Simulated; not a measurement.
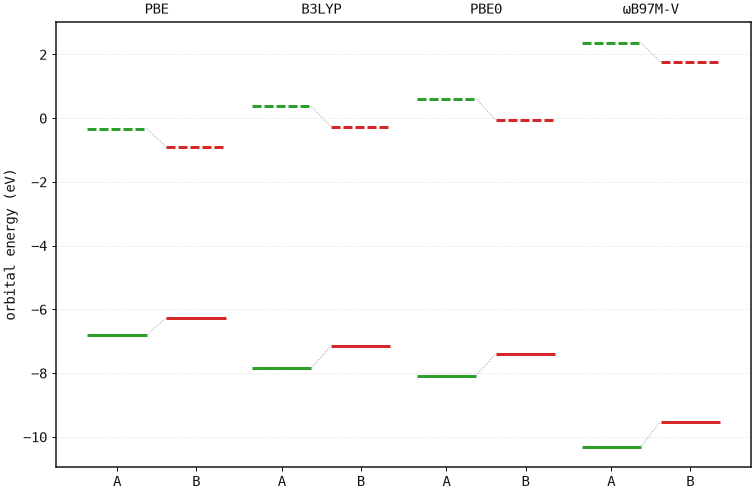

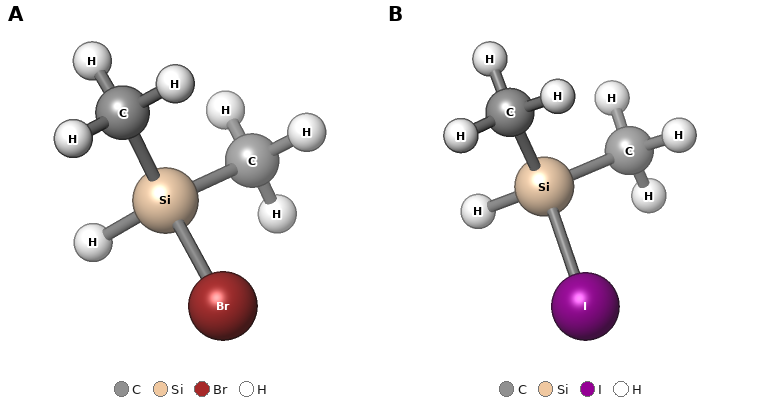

One change: A, C₂H₇BrSi (SMILES C[SiH](C)Br), becomes B, C₂H₇ISi (SMILES C[SiH](C)I). Br on Si is replaced by I. HOMO (solid) and LUMO (dashed) computed in def2-TZVPP at PBE0-D4/def2-TZVP geometries, both minima by their frequencies, gas phase. Empty levels above zero depend strongly on the basis.

Question: What does the change do to HOMO and LUMO?

Answer: PBE: the HOMO rises by 0.55 eV, the LUMO falls by 0.59 eV, and the separation goes from 6.48 to 5.34 eV. B3LYP: the HOMO rises by 0.69 eV, the LUMO falls by 0.64 eV, and the separation goes from 8.20 to 6.87 eV. PBE0: the HOMO rises by 0.69 eV, the LUMO falls by 0.65 eV, and the separation goes from 8.67 to 7.34 eV. ωB97M-V: the HOMO rises by 0.78 eV, the LUMO falls by 0.62 eV, and the separation goes from 12.67 to 11.28 eV.

Question: Do the functionals agree on the effect?

Answer: They agree on the direction for both levels; the HOMO shift lies between 0.55 and 0.78 eV and the LUMO shift between −0.65 and −0.59 eV, while the separations themselves differ by up to 6.2 eV between functionals.

Note: core potentials past krypton; spin-orbit coupling is left out, and with I it can shift these values.
